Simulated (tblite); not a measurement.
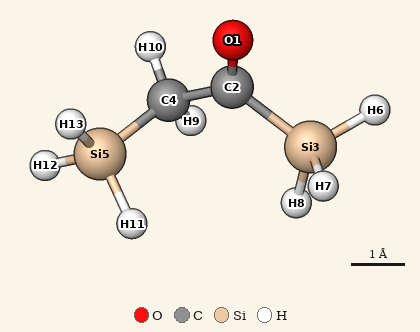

The structure as given in the input (ball-and-stick view, seen on its broad side; atoms are numbered from 1 in the order of the input).

## C2H8OSi2: molecular dynamics

System: C2H8OSi2.
Method: IPEA1-xTB, R-SCC (tblite 0.8.0).

The geometry: force field.

The input (job.py):
```python
import json
import numpy as np
from ase.io import read
from tblite.ase import TBLite
from ase.units import kcal, mol as mol_
from ase.units import Debye
from ase import units
from ase.md.velocitydistribution import MaxwellBoltzmannDistribution, Stationary, ZeroRotation
from ase.md.verlet import VelocityVerlet

system = read("molecule.xyz")
start = system.get_positions()

system.calc = TBLite(method="IPEA1-xTB", verbosity=0)
MaxwellBoltzmannDistribution(system, temperature_K=600, rng=np.random.default_rng(665))
Stationary(system)
ZeroRotation(system)
dyn = VelocityVerlet(system, timestep=2.0 * units.fs, trajectory="md.traj", logfile="-", loginterval=2)
dyn.run(30)
print(f"Energy: {system.get_potential_energy() / (kcal / mol_):.6f} kcal/mol")
print(f"Dipole: {np.linalg.norm(system.get_dipole_moment()) / Debye:.4f} D")
print("Charges:", np.round(system.get_charges(), 4))
print("Final positions (angstrom):")
for a in system:
    print(f"{a.symbol:<2} {a.x:12.6f} {a.y:12.6f} {a.z:12.6f}")
json.dump(dict(energy=system.get_potential_energy(), forces=system.get_forces().tolist(), dipole=system.get_dipole_moment().tolist(), charges=system.get_charges().tolist(),
               symbols=system.get_chemical_symbols(), start=start.tolist(), final=system.positions.tolist()), open("results.json", "w"))
```

File molecule.xyz:
```
13

O      0.072900    -1.830100     1.237000
C     -0.343500    -0.754700     0.673600
Si    -0.882400     0.687800     1.779400
C     -0.296300    -0.562900    -0.824100
Si     1.240600    -0.033800    -1.573000
H     -2.052100     0.378200     2.607800
H      0.279200     1.111700     2.703600
H     -1.163400     1.888100     0.955300
H     -1.164900     0.145700    -1.043600
H     -0.667800    -1.533800    -1.231100
H      1.629600     1.266700    -0.922700
H      1.099700     0.194900    -2.999300
H      2.268700    -0.992600    -1.348100
```

Run on 1 thread of Intel Xeon @ 2.50GHz (Skylake/Cascade Lake), 189 GiB of memory available, shared host.

Command:
```bash
python job.py
```

Output:
```
Time[ps]      Etot[eV]     Epot[eV]     Ekin[eV]    T[K]
0.0000        -483.1632    -484.2303       1.0671   635.0
0.0040        -483.1501    -484.1909       1.0408   619.4
0.0080        -483.1660    -484.0652       0.8993   535.2
0.0120        -483.1258    -484.0804       0.9546   568.1
0.0160        -483.0107    -483.7330       0.7223   429.9
0.0200        -483.0871    -483.9432       0.8561   509.5
0.0240        -483.1606    -484.1726       1.0120   602.2
0.0280        -483.1204    -484.0501       0.9298   553.3
0.0320        -483.2022    -484.6364       1.4342   853.5
0.0360        -483.1442    -484.4026       1.2584   748.9
0.0400        -483.1549    -484.4726       1.3177   784.2
0.0440        -483.1778    -484.4859       1.3081   778.5
0.0480        -483.0377    -484.0533       1.0156   604.4
0.0520        -483.0268    -484.5733       1.5464   920.3
0.0560        -483.0382    -484.7783       1.7400  1035.5
0.0600        -482.9943    -484.6771       1.6828  1001.5
Energy: -11176.919827 kcal/mol
Dipole: 3.0928 D
Charges: [-0.2453  0.124   0.1719 -0.0725  0.1874 -0.053  -0.0547 -0.0703  0.0645
  0.079  -0.0342 -0.0507 -0.046 ]
Final positions (angstrom):
O      0.248280    -1.154892     1.060493
C     -0.557876    -0.456535     0.287849
Si    -0.780232     0.493735     1.851644
C     -0.647745    -0.662404    -1.187770
Si     1.275996    -0.229978    -1.258817
H     -0.430946    -0.185674     3.014185
H      0.125196     1.683755     1.731420
H     -2.269758     1.000557     2.132545
H     -1.390032    -0.106021    -1.544406
H     -0.993493    -1.715772    -1.516354
H      1.696509     0.826559    -0.347006
H      1.513370     0.220305    -2.544489
H      2.103826    -1.475919    -1.239266
```

Trajectory as extended XYZ (Å, eV, eV/Å), 16 frames, from step=0 to step=30:
```
13
Properties=species:S:1:pos:R:3:forces:R:3 step=0 time_fs=0.0 energy=-484.23030 temperature=635.0
O     0.0729   -1.8301    1.2370   -1.6822   4.0925  -1.9033
C    -0.3435   -0.7547    0.6736    1.9224  -3.1791   1.7388
Si   -0.8824    0.6878    1.7794    0.7244   1.2111   1.4367
C    -0.2963   -0.5629   -0.8241   -4.2114  -1.1340   0.7858
Si    1.2406   -0.0338   -1.5730    2.4437   2.1411  -0.7181
H    -2.0521    0.3782    2.6078    0.7120   0.0499  -0.4826
H     0.2792    1.1117    2.7036   -1.4710  -0.7423  -1.1533
H    -1.1634    1.8881    0.9553    0.1229  -0.8643   0.4663
H    -1.1649    0.1457   -1.0436    1.1111  -0.6404   0.1010
H    -0.6678   -1.5338   -1.2311    0.3661   0.3457  -0.0729
H     1.6296    1.2667   -0.9227   -0.2479  -1.0928  -0.6201
H     1.0997    0.1949   -2.9993    0.0121  -0.0457   0.3704
H     2.2687   -0.9926   -1.3481    0.1978  -0.1418   0.0511
13
Properties=species:S:1:pos:R:3:forces:R:3 step=2 time_fs=4.0 energy=-484.19091 temperature=619.4
O     0.0910   -1.8064    1.2076   -0.7726   1.4390  -0.5117
C    -0.3524   -0.7794    0.6913    0.9622  -0.5719  -0.5828
Si   -0.8804    0.7021    1.7820   -0.8221  -3.0655   2.4169
C    -0.3344   -0.5718   -0.8591   -2.9592   0.4902   2.0596
Si    1.2570   -0.0450   -1.5524    0.1208   1.4529  -2.4119
H    -2.0227    0.2931    2.6931    1.2879   0.3362  -0.9032
H     0.2303    1.1274    2.5264    0.6693  -0.0453   0.6152
H    -1.2435    1.7684    1.0652   -1.0453   2.4273  -1.9165
H    -1.1546    0.2247   -1.0388    1.1865  -1.4509   0.0067
H    -0.6745   -1.5245   -1.2591   -0.3282  -0.2452  -0.3985
H     1.6695    1.1719   -0.9715    0.1608   0.7191   0.3116
H     0.9227    0.2923   -3.0001    0.6890  -0.5344   1.3978
H     2.2616   -0.9571   -1.2697    0.8510  -0.9516  -0.0833
13
Properties=species:S:1:pos:R:3:forces:R:3 step=4 time_fs=8.0 energy=-484.06525 temperature=535.2
O     0.1028   -1.7711    1.1745    1.5749  -3.7653   2.1792
C    -0.3507   -0.8085    0.7004   -1.6911   4.5935  -3.5776
Si   -0.8836    0.7046    1.7941    0.1311   1.3156  -2.4153
C    -0.4001   -0.5823   -0.8662    1.1123  -3.5536   1.3704
Si    1.2754   -0.0490   -1.5432    1.0379  -1.0443   0.9626
H    -1.8284    0.2482    2.6661   -1.3176  -0.5632   1.3246
H     0.2824    1.1414    2.4318    0.6891   0.2596   0.4910
H    -1.4306    1.8855    0.9764    0.6279  -1.4807   0.8860
H    -1.0722    0.2015   -1.0551   -1.8597   1.2122  -0.5153
H    -0.7373   -1.5743   -1.3520    0.3049   1.8135   0.7691
H     1.7316    1.1680   -0.9799    0.1206   0.4725   0.4129
H     0.8413    0.3174   -2.8221    0.3587  -0.0466  -1.2230
H     2.3540   -1.0372   -1.2109   -1.0890   0.7866  -0.6644
13
Properties=species:S:1:pos:R:3:forces:R:3 step=6 time_fs=12.0 energy=-484.08037 temperature=568.1
O     0.1272   -1.7659    1.1593    0.4495  -1.0121   0.9513
C    -0.3672   -0.7867    0.6683   -0.8339   1.7861  -1.8259
Si   -0.8875    0.7119    1.7957    0.9768   0.7455   0.0416
C    -0.4553   -0.6229   -0.8539    0.2463   4.7103   1.1075
Si    1.2987   -0.0573   -1.5298   -0.5806   1.1716   1.3543
H    -1.7709    0.1426    2.7875    0.2801   0.3102  -0.1706
H     0.4317    1.1897    2.4161   -1.7412  -0.5198  -0.6823
H    -1.5395    1.8197    0.9938    0.7289  -1.1874   0.9176
H    -1.1978    0.2805   -1.1244    1.6615  -2.2960   0.7992
H    -0.7882   -1.4508   -1.3809   -0.9948  -2.3619  -1.0650
H     1.8067    1.2288   -0.9314   -0.5750  -1.1445  -0.3404
H     0.8170    0.3317   -2.8021    0.4726  -0.0811  -0.7792
H     2.3087   -1.0229   -1.2443   -0.0903  -0.1208  -0.3081
13
Properties=species:S:1:pos:R:3:forces:R:3 step=8 time_fs=16.0 energy=-483.73305 temperature=429.9
O     0.1555   -1.7701    1.1532   -1.6889   3.3659  -1.0860
C    -0.3934   -0.7429    0.6141    1.4471  -2.9296   1.8292
Si   -0.8851    0.7218    1.7974    1.1821  -4.4472   2.6900
C    -0.5076   -0.6237   -0.8345    3.0268  -4.1781  -1.7430
Si    1.3181   -0.0598   -1.5096   -2.9512   0.8190  -1.0757
H    -1.7000    0.0703    2.9061    0.9276   0.7658  -1.1883
H     0.3541    1.1717    2.3142    0.2619   0.2099   0.2367
H    -1.5712    1.6190    1.1157   -1.9649   2.6619  -1.8401
H    -1.1503    0.1017   -1.1031   -3.1770   3.8155  -1.0742
H    -0.9174   -1.5287   -1.4682    1.3785   1.3719   1.8365
H     1.8053    1.1435   -0.9217   -0.0925   0.1875   0.2495
H     0.8627    0.3331   -2.8998    0.8231  -0.5324   1.1721
H     2.2635   -1.0438   -1.3227    0.8272  -1.1100  -0.0068
13
Properties=species:S:1:pos:R:3:forces:R:3 step=10 time_fs=20.0 energy=-483.94324 temperature=509.5
O     0.1689   -1.7445    1.1376   -1.7272   3.4217  -1.2378
C    -0.4033   -0.7320    0.5814    1.5137  -2.3999   3.0987
Si   -0.8803    0.7128    1.8086   -0.9543  -0.3393  -2.4243
C    -0.5385   -0.6484   -0.8406    0.3255   5.7298  -1.5059
Si    1.3229   -0.0594   -1.4944   -1.1729  -2.4840   0.1207
H    -1.5100    0.0987    2.8729   -0.7725  -0.5734   1.0665
H     0.3350    1.1970    2.2499    1.1498   0.7556   0.3449
H    -1.7867    1.6740    1.0698    1.0430  -0.8604   0.8669
H    -1.3272    0.2083   -1.1412    2.1100  -1.9365   0.8232
H    -0.8845   -1.4723   -1.3377   -0.8497  -3.1840  -1.5257
H     1.7934    1.0897   -0.8687    0.2793   0.7753   0.6845
H     1.0241    0.2620   -2.8507    0.1227   0.0046  -0.3270
H     2.3086   -1.1921   -1.4046   -1.0673   1.0906   0.0152
13
Properties=species:S:1:pos:R:3:forces:R:3 step=12 time_fs=24.0 energy=-484.17256 temperature=602.2
O     0.1669   -1.6883    1.1116    0.4272  -0.5167   0.7617
C    -0.3953   -0.7495    0.5850   -0.4634   1.5401   0.2716
Si   -0.8793    0.7004    1.8093    0.8133   0.7189  -0.5702
C    -0.5662   -0.6254   -0.8729    3.0351  -3.5465  -1.1450
Si    1.3206   -0.0707   -1.4779   -1.1082  -0.3588   1.3481
H    -1.4079    0.0615    2.9674   -0.1305   0.0332   0.0916
H     0.4588    1.3187    2.2326   -1.7658  -0.5660  -0.6284
H    -1.8794    1.6410    1.1229    1.3892  -1.0126   0.9971
H    -1.2686    0.1028   -1.0878   -2.0919   1.7722  -0.8625
H    -0.8845   -1.6687   -1.3012    0.7433   2.3497   0.6063
H     1.8104    1.1248   -0.7321   -0.4803  -1.1470  -0.5679
H     1.2091    0.1933   -2.8527   -0.1659   0.4886  -0.8015
H     2.2181   -1.2042   -1.4794   -0.2020   0.2448   0.4990
13
Properties=species:S:1:pos:R:3:forces:R:3 step=14 time_fs=28.0 energy=-484.05013 temperature=553.3
O     0.1695   -1.6375    1.0930    2.6142  -3.9741   2.5072
C    -0.3940   -0.7466    0.5920   -2.5184   4.8863  -2.4264
Si   -0.8734    0.6906    1.8067    2.2098  -3.3434   2.7601
C    -0.5623   -0.6291   -0.9202    0.7053   3.1370   0.4994
Si    1.3114   -0.0838   -1.4555   -2.4703   0.6220  -1.5439
H    -1.3389    0.0179    3.0912    0.5090   0.6981  -1.3977
H     0.3534    1.3703    2.1326   -0.1667  -0.0480  -0.0843
H    -1.8022    1.4885    1.3028   -2.4641   2.2593  -1.2851
H    -1.4042    0.1431   -1.1200    1.6212  -1.7387   0.0694
H    -0.8074   -1.6129   -1.2191   -0.6618  -1.2477  -1.1092
H     1.7660    1.0148   -0.6645   -0.0449  -0.0642  -0.0494
H     1.3670    0.1921   -2.9484   -0.3074   0.2090   1.4582
H     2.1103   -1.2022   -1.4827    0.9741  -1.3956   0.6016
13
Properties=species:S:1:pos:R:3:forces:R:3 step=16 time_fs=32.0 energy=-484.63644 temperature=853.5
O     0.1933   -1.6186    1.0954   -0.2178   0.7229   0.2320
C    -0.4199   -0.6898    0.5716    0.3716  -0.1039  -1.3814
Si   -0.8607    0.6663    1.8155   -1.9612  -0.1247  -0.7373
C    -0.5426   -0.6086   -0.9611   -0.0086  -1.1535   0.6795
Si    1.2902   -0.0962   -1.4409   -0.5810  -2.6070  -1.2201
H    -1.2053    0.0644    3.0327   -0.2436  -0.4921   0.6523
H     0.2510    1.4396    2.0211    1.5299   0.9965   0.1449
H    -1.9648    1.5612    1.3631    0.7928  -0.6889   0.2644
H    -1.4110    0.0399   -1.1738    0.5405  -0.2473  -0.2723
H    -0.8017   -1.6732   -1.2711    0.3674   1.5262   0.0114
H     1.7206    0.9050   -0.5913    0.4457   0.9014   0.7402
H     1.4792    0.2249   -2.8521   -0.3284   0.2189   0.4973
H     2.1098   -1.3524   -1.3963   -0.7073   1.0513   0.3891
13
Properties=species:S:1:pos:R:3:forces:R:3 step=18 time_fs=36.0 energy=-484.40258 temperature=748.9
O     0.2160   -1.5945    1.1008   -2.2019   3.8121  -1.4459
C    -0.4422   -0.6318    0.5332    2.2799  -3.4027  -0.2455
Si   -0.8553    0.6412    1.8215   -0.0866   2.8091  -0.3260
C    -0.5128   -0.5970   -0.9889   -1.9210  -0.7751   0.3290
Si    1.2654   -0.1208   -1.4308    0.6831  -0.7109   2.6550
H    -1.0996    0.0436    3.0641   -0.0781  -0.4188   0.5316
H     0.3237    1.6137    1.9275   -1.3426  -1.2558  -0.1623
H    -2.0549    1.5716    1.4389    1.6371  -1.3737   0.4667
H    -1.4332   -0.0436   -1.2962    1.0292   0.1721   0.2117
H    -0.7688   -1.6278   -1.3541    0.6109   0.5867   0.3509
H     1.7267    0.8981   -0.4382   -0.3268  -0.8063  -0.8721
H     1.5491    0.3008   -2.7071    0.0765   0.6381  -1.5608
H     2.0231   -1.3721   -1.2515   -0.3597   0.7252   0.0677
13
Properties=species:S:1:pos:R:3:forces:R:3 step=20 time_fs=40.0 energy=-484.47260 temperature=784.2
O     0.2190   -1.5360    1.0934   -1.5873   2.8806  -1.1894
C    -0.4374   -0.6141    0.4912    1.3167  -2.3567   0.1526
Si   -0.8501    0.6293    1.8260    2.3310  -1.4267   2.0406
C    -0.4955   -0.5946   -1.0074   -3.3876   1.0307  -0.5435
Si    1.2442   -0.1482   -1.4096    1.1031   2.3804  -0.4516
H    -1.0090   -0.0386    3.1696    0.3088   0.5538  -1.4996
H     0.2287    1.6231    1.8146   -0.2791  -0.6726   0.1571
H    -1.9350    1.4008    1.5758   -2.1706   1.2281  -0.4821
H    -1.4186   -0.0274   -1.4143    1.8210  -0.5253   1.0518
H    -0.6689   -1.5790   -1.4243   -0.0088  -0.9417   0.0756
H     1.6939    0.7945   -0.3967   -0.0509   0.0239  -0.3736
H     1.6137    0.4465   -2.7276   -0.4914  -0.6574   1.0121
H     1.8986   -1.3103   -1.0912    1.0949  -1.5171   0.0500
13
Properties=species:S:1:pos:R:3:forces:R:3 step=22 time_fs=44.0 energy=-484.48595 temperature=778.5
O     0.2081   -1.4516    1.0760    1.1594  -0.9440   1.1886
C    -0.4177   -0.6239    0.4495   -1.9954   1.8298  -1.0968
Si   -0.8356    0.6110    1.8399   -1.6301  -1.5178  -0.5560
C    -0.5087   -0.5863   -1.0271    0.4503  -4.0075  -0.5382
Si    1.2296   -0.1662   -1.3895    2.3426  -0.7476  -0.2219
H    -0.8772   -0.0532    3.0816    0.0660  -0.3406   0.3323
H     0.1197    1.5649    1.7191    1.8071   1.5590   0.0440
H    -2.0697    1.3603    1.6615    0.1237  -0.2373   0.0346
H    -1.2627   -0.0077   -1.4424   -2.2345   1.3018  -0.5973
H    -0.5804   -1.6678   -1.4830   -0.2953   1.9549   1.0348
H     1.6604    0.7043   -0.3960    0.5345   1.1627   0.8858
H     1.6124    0.5056   -2.6298   -0.2688  -0.7277   0.3766
H     1.8993   -1.4067   -0.9408   -0.0593   0.7143  -0.8864
13
Properties=species:S:1:pos:R:3:forces:R:3 step=24 time_fs=48.0 energy=-484.05329 temperature=604.4
O     0.2076   -1.3748    1.0692    2.3403  -2.2077   2.0486
C    -0.4222   -0.6119    0.3950   -3.4241   3.7172  -0.7275
Si   -0.8257    0.5858    1.8507   -0.7548   1.5847  -1.9869
C    -0.5244   -0.6135   -1.0552   -2.4339   4.5634  -0.6725
Si    1.2274   -0.1865   -1.3686    2.4052  -0.3562   3.6096
H    -0.7302   -0.1200    3.0445    0.0118  -0.3673   0.7490
H     0.2065    1.6639    1.6426   -1.0725  -1.0116   0.5085
H    -2.2349    1.3229    1.7398    2.2220  -1.0426   0.2633
H    -1.3367    0.1226   -1.5029    1.6814  -2.2527   1.3210
H    -0.5428   -1.5642   -1.4284   -1.1039  -3.5450  -1.5377
H     1.6888    0.7527   -0.3029   -0.2256  -0.4273  -0.7487
H     1.5796    0.4747   -2.5042    0.4905   0.5394  -1.9620
H     1.9057   -1.4228   -0.9137   -0.1362   0.8055  -0.8646
13
Properties=species:S:1:pos:R:3:forces:R:3 step=26 time_fs=52.0 energy=-484.57326 temperature=920.3
O     0.2268   -1.3160    1.0794   -0.2380   1.0942  -0.8804
C    -0.4665   -0.5574    0.3339   -0.4298   0.3148   2.2176
Si   -0.8195    0.5672    1.8517    2.1408  -1.8139   0.1236
C    -0.5641   -0.6122   -1.0956    3.0574  -6.0493   0.2926
Si    1.2382   -0.2070   -1.3317    1.0502   2.8359   0.1785
H    -0.5880   -0.2305    3.1039   -0.3709   0.9981  -1.1478
H     0.1651    1.6403    1.6376   -0.5793  -0.6078   0.4355
H    -2.1007    1.1435    1.8548   -0.6991   0.3987   0.1219
H    -1.2631    0.0075   -1.4234   -4.2903   3.0326  -2.2510
H    -0.6509   -1.7260   -1.4964   -0.2127   2.5679   0.8262
H     1.6915    0.7556   -0.3046   -0.2368  -0.3342  -0.6675
H     1.5957    0.4809   -2.5957   -0.3124  -0.7679   0.7122
H     1.9087   -1.3487   -1.0074    1.1207  -1.6691   0.0388
13
Properties=species:S:1:pos:R:3:forces:R:3 step=28 time_fs=56.0 energy=-484.77825 temperature=1035.5
O     0.2448   -1.2481    1.0821   -1.6094   2.7517  -2.6417
C    -0.5183   -0.4969    0.2983    1.0507  -1.6564   2.1037
Si   -0.8019    0.5380    1.8524    0.1677  -3.3178  -0.2205
C    -0.5917   -0.6558   -1.1418   -2.6348   4.7719   0.2055
Si    1.2556   -0.2160   -1.2928    0.5688  -1.3530  -1.3358
H    -0.4964   -0.2112    3.0215   -0.1998   0.0469   0.4704
H     0.0660    1.5607    1.6906    1.5677   1.9578  -0.1775
H    -2.1027    1.0306    1.9959   -1.0139   0.4714   0.0169
H    -1.4965    0.0659   -1.5205    2.9585  -2.0633   0.7729
H    -0.8042   -1.6060   -1.4775   -0.5381  -2.9012  -0.8983
H     1.6679    0.7266   -0.3853    0.4942   1.1923   1.1298
H     1.5744    0.3884   -2.6119   -0.3017  -0.5823   0.7320
H     2.0350   -1.4484   -1.1169   -0.5100   0.6819  -0.1574
13
Properties=species:S:1:pos:R:3:forces:R:3 step=30 time_fs=60.0 energy=-484.67711 temperature=1001.5
O     0.2483   -1.1549    1.0605   -1.2125   2.2275  -2.4250
C    -0.5579   -0.4565    0.2878    0.7908  -1.9563  -0.5321
Si   -0.7802    0.4937    1.8516   -0.9118   1.5588   0.1924
C    -0.6478   -0.6624   -1.1878    3.2500  -4.4691   3.0949
Si    1.2760   -0.2300   -1.2588   -0.1486  -1.7082   1.7730
H    -0.4309   -0.1857    3.0142   -0.0389  -0.3617   1.1817
H     0.1252    1.6838    1.7314   -0.9583  -0.9824   0.0636
H    -2.2698    1.0006    2.1326    2.2888  -0.6099  -0.6108
H    -1.3900   -0.1060   -1.5444   -3.6911   3.6968  -2.2121
H    -0.9935   -1.7158   -1.5164    1.4483   1.4762   0.9465
H     1.6965    0.8266   -0.3470   -0.1919  -0.5988  -0.4191
H     1.5134    0.2203   -2.5445    0.2059   0.6770  -1.4663
H     2.1038   -1.4759   -1.2393   -0.8306   1.0501   0.4134
```

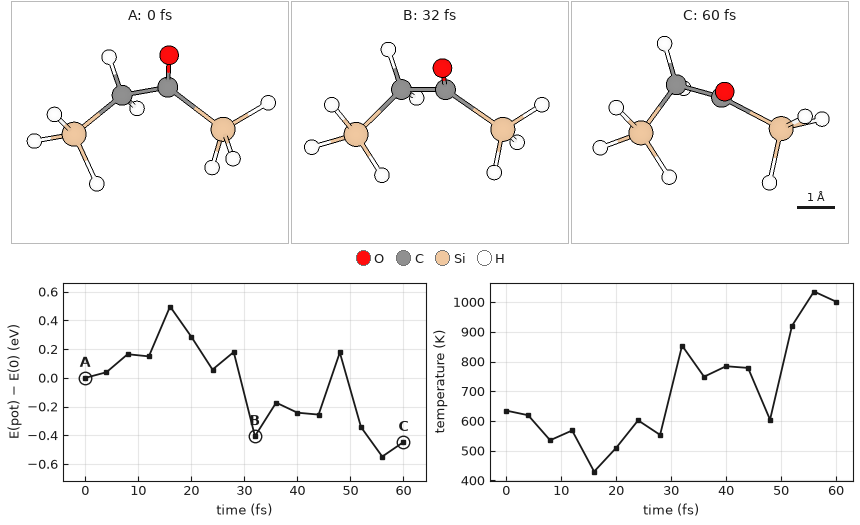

Frames of the molecular dynamics (ball-and-stick, seen on its broad side) above the curves, on which the letters mark them. The trajectory kept here has 16 frames over 60 fs. The temperature starts at 635 K, ranges from 430 to 1036 K and averages 841 K over the second half. The potential energy ends 0.447 eV below its first value. After an unweighted best fit of the last frame on the first, the root-mean-square displacement is 0.89 Å, and H8 has moved furthest (1.62 Å).

Results in brief:

```json
{"quantity": "outcome", "value": "finished"}
{"quantity": "mean temperature over the second half", "value": "841 K"}
{"quantity": "trajectory", "value": "16 frames kept, 60 fs"}
{"quantity": "potential energy (last step)", "value": "−17.811555 hartree"}
{"quantity": "largest force (last step)", "value": "6.333 eV/Å"}
{"quantity": "dipole moment (last step)", "value": "3.09 D"}
{"quantity": "wall time", "value": "2.5 s"}
{"quantity": "peak memory", "value": "0.12 GiB"}
```

Remarks:

Settings chosen away from the usual ones: time_step. These settings are looser than, or depart from, a standard set-up, so the numbers are not reference values for this system. So short a trajectory is not equilibrated.
